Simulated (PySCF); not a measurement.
**NMR shielding calculation of C$_{6}$H$_{4}$ClF**

The run: NMR shielding calculation of C$_{6}$H$_{4}$ClF (3-chloro-1-fluorobenzene). Method and program: GIAO WP04/pcSseg-2 NMR shielding, non-relativistic, IEF-PCM chloroform (PySCF 2.14.0).

The geometry comes from this level: PBE0-D3(BJ)/def2-TZVP. Figures and captions count atoms from 1; the log counts them from 0 in places.

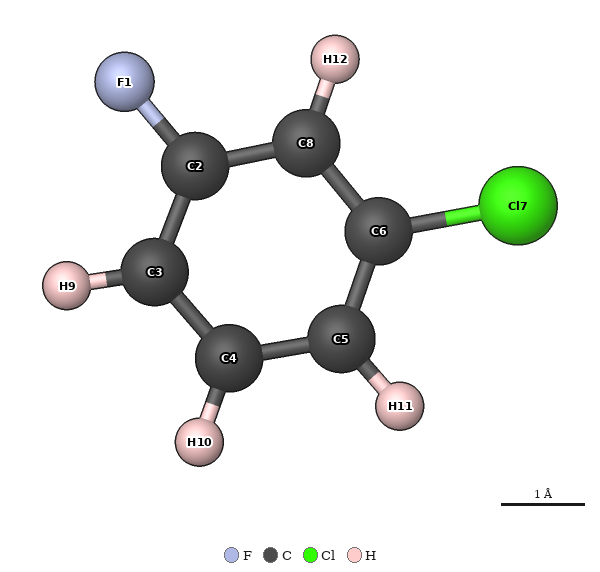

Figure 1. The input geometry (ball-and-stick view, seen on its broad side; atoms are numbered from 1 in the order of the input).

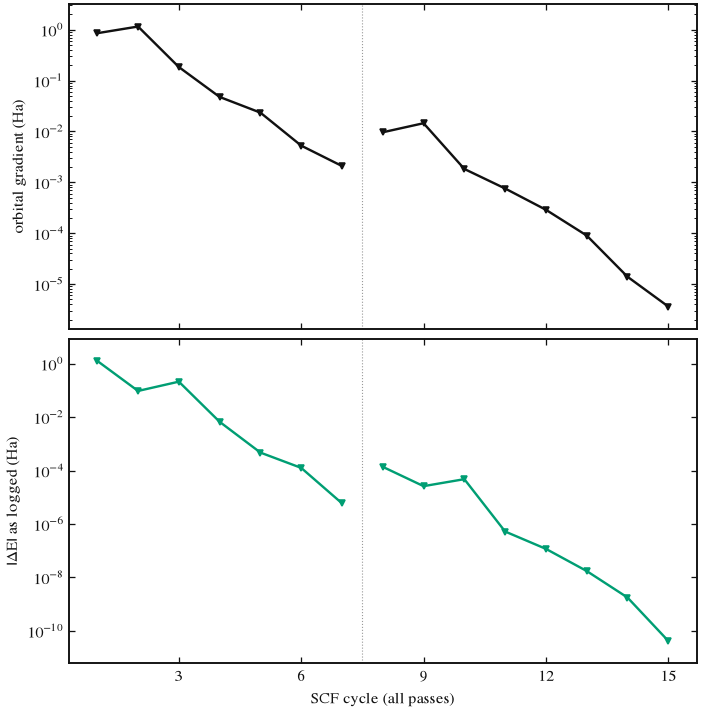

Figure 2. Convergence of the self-consistent field: orbital gradient and size of the energy change against the SCF cycle. The dotted line marks the change from a coarse to the final integration grid. The first 7 cycles use a coarse grid, the final grid takes over at cycle 8, and the field converges after 15 cycles in all.

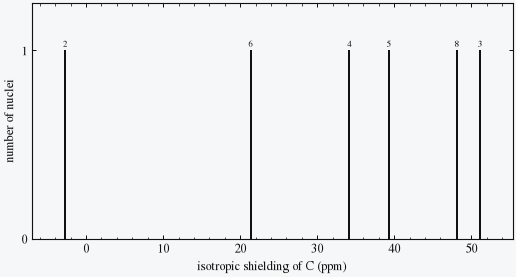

Figure 3. Isotropic shieldings of the carbon nuclei in this fixed geometry, labelled by atom number; shielding grows to the right, so chemical shift grows to the left. The least shielded is C2 (−2.8 ppm), the most shielded C3 (51.1 ppm).

These pictures come from the run below.

**The input**
```
{"job": {"kind": "nmr", "xc": "WP04", "basis": "pcSseg-2", "pop": false, "solvent": "chloroform"}, "charge": 0, "multiplicity": 1}
F     -1.163450     2.299505    -0.806013
C     -0.601795     1.162278    -0.384602
C     -0.929108     0.675087     0.865735
C     -0.335248    -0.505720     1.284337
C      0.563399    -1.180993     0.473030
C      0.864244    -0.657626    -0.775028
Cl     1.981068    -1.484291    -1.798804
C      0.287626     0.519864    -1.223717
H     -1.631270     1.215539     1.487005
H     -0.575212    -0.906937     2.261646
H      1.028573    -2.101741     0.798510
H      0.520287     0.930792    -2.196651
```

The first line tells a small driver script what to run in PySCF; the rest is the geometry in Å.

Command:
```bash
OMP_NUM_THREADS=2 python <driver script> task.json out
```

**Log**
```
coarse grid: 11712 points
cycle   1  E = -802.6044213374  dE =  1.277e+00  |g| = 8.549e-01  |ddm| = 3.178e+00
cycle   2  E = -802.5085799215  dE =  9.584e-02  |g| = 1.156e+00  |ddm| = 1.779e+00
cycle   3  E = -802.7221533303  dE = -2.136e-01  |g| = 1.848e-01  |ddm| = 1.034e+00
cycle   4  E = -802.7288643487  dE = -6.711e-03  |g| = 4.774e-02  |ddm| = 1.740e-01
cycle   5  E = -802.7293369040  dE = -4.726e-04  |g| = 2.346e-02  |ddm| = 5.783e-02
cycle   6  E = -802.7294634408  dE = -1.265e-04  |g| = 5.270e-03  |ddm| = 2.415e-02
cycle   7  E = -802.7294694061  dE = -5.965e-06  |g| = 2.095e-03  |ddm| = 5.756e-03
final grid: 112088 points
cycle   8  E = -802.7386581261  dE = -1.385e-04  |g| = 9.650e-03  |ddm| = 7.499e-02
cycle   9  E = -802.7386319181  dE =  2.621e-05  |g| = 1.454e-02  |ddm| = 1.898e-02
cycle  10  E = -802.7386797698  dE = -4.785e-05  |g| = 1.834e-03  |ddm| = 1.119e-02
cycle  11  E = -802.7386802948  dE = -5.250e-07  |g| = 7.573e-04  |ddm| = 2.147e-03
cycle  12  E = -802.7386804127  dE = -1.178e-07  |g| = 2.892e-04  |ddm| = 8.780e-04
cycle  13  E = -802.7386804301  dE = -1.746e-08  |g| = 9.019e-05  |ddm| = 3.051e-04
cycle  14  E = -802.7386804319  dE = -1.780e-09  |g| = 1.397e-05  |ddm| = 8.831e-05
cycle  15  E = -802.7386804319  dE = -4.229e-11  |g| = 3.627e-06  |ddm| = 1.711e-05
converged SCF energy = -802.7386804319

GIAO shielding tensors (ppm)
atom      isotropic    diamagn.    paramagn.     s11        s22        s33       span
  0 F      297.650     472.088    -174.438    224.231    310.059    358.658    134.427
  1 C       -2.759     254.459    -257.218    -89.438     14.284     66.877    156.315
  2 C       51.094     255.234    -204.139    -36.294     31.572    158.005    194.299
  3 C       34.099     253.830    -219.730    -75.434     15.651    162.081    237.515
  4 C       39.270     255.581    -216.310    -61.481     31.575    147.718    209.199
  5 C       21.355     254.358    -233.002    -74.849     31.415    107.501    182.350
  6 Cl     672.530    1150.203    -477.674    474.982    538.095   1004.513    529.531
  7 C       48.119     255.410    -207.291    -31.596     36.073    139.879    171.475
  8 H       24.721      30.334      -5.613     21.604     24.775     27.785      6.181
  9 H       24.398      30.224      -5.826     21.109     24.608     27.478      6.368
 10 H       24.539      30.477      -5.938     20.662     23.467     29.488      8.826
 11 H       24.591      30.138      -5.547     20.589     23.496     29.689      9.100
```

**Results in brief**

- outcome: converged
- total energy: −802.738680 hartree
- HOMO: −8.41 eV
- LUMO: −2.81 eV
- dipole moment: 2.03 D
- isotropic shielding, F: 297.6 ppm
- isotropic shielding, C: −2.8 to 51.1 ppm
- isotropic shielding, Cl: 672.5 ppm
- isotropic shielding, H: 24.4 to 24.7 ppm
- hardware: 2 CPU threads, shared host
- wall time: 1.9 min (CPU time 3.8 min)
- peak memory: 2.5 GiB

Hardware: 2 threads of Intel Xeon at 2.5 GHz. The machine was shared with other jobs.
